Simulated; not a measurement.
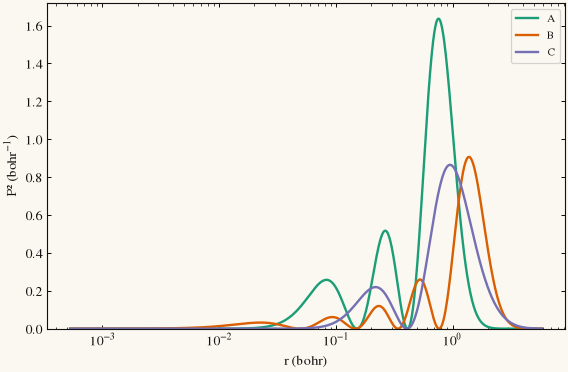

The Am²⁺ ion; electrons: [Rn] 5f7 (5f5/2: 6, 5f7/2: 1). Computed with the in-house radial solver: Dirac Kohn-Sham, BLYP, spin-unpolarised, spherical densities, finite nucleus.

The plot shows the radial probability densities P² (large components) of 5d5/2, 6p1/2 and 5f5/2.

Which curve belongs to which orbital?

Answer. A is 5d5/2; B is 6p1/2; C is 5f5/2. 5d5/2: outer maximum at 0.758 bohr, ⟨r⟩ = 0.838 bohr, 2 nodes, eigenvalue −119.3 eV; 5f5/2: outer maximum at 0.951 bohr, ⟨r⟩ = 1.32 bohr, 1 node, eigenvalue −16.1 eV; 6p1/2: outer maximum at 1.38 bohr, ⟨r⟩ = 1.56 bohr, 4 nodes, eigenvalue −44.2 eV.

The run behind this took 0.23 s of wall time on one thread (processor not recorded).
